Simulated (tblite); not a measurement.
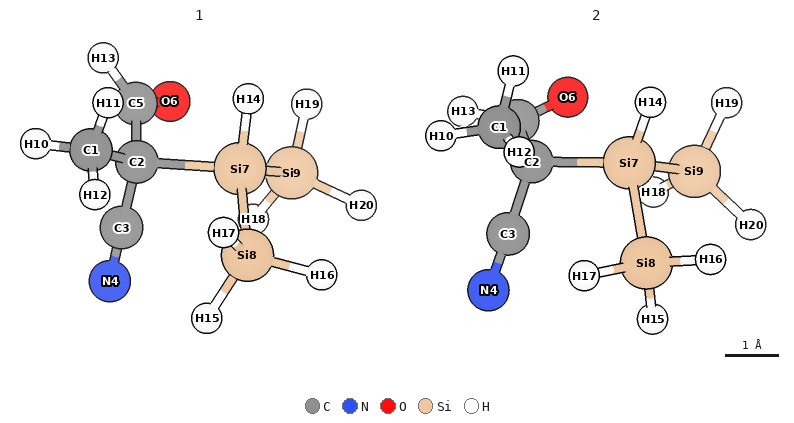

Two geometries of C4H11NOSi3, drawn at one scale. One is the start of a relaxation, the other its converged end. A ball-and-stick model, seen from a free direction.

All numbers below come from tblite 0.8.0, GFN2-xTB geometry optimisation, gas phase. 

> Which of the two is the end point?

Structure 1 is the relaxed one. Over 234 geometry steps the energy falls by 18.9 kcal/mol. The atom that moves furthest after the best rigid fit is H13 (1.48 Å). By element the largest moves are H 1.48 Å, N 0.89 Å, C 0.54 Å, Si 0.48 Å, O 0.21 Å. Some distances before and after: O6–Si9 2.813 → 2.688 Å, C2–Si7 1.885 → 2.002 Å, Si7–Si9 2.226 → 2.338 Å, Si7–Si8 2.243 → 2.328 Å. Bond angles that change, for instance: Si8–Si7–Si9 106.4° → 126.2°, C2–Si7–H14 111.4° → 97.8°, C2–Si7–Si9 113.1° → 103.3°. Among other motions, groups turn about C2–C5 by about 60°, Si7–Si8 by about 40°, C2–Si7 by about 25°.

Run time: the GFN2-xTB geometry optimisation behind this (20 atoms in its input) took 6.2 s (wall time) on one thread of Intel Xeon at 2.7 GHz, with a peak memory of 0.18 GiB. The host was shared with other jobs, which can slow a run.
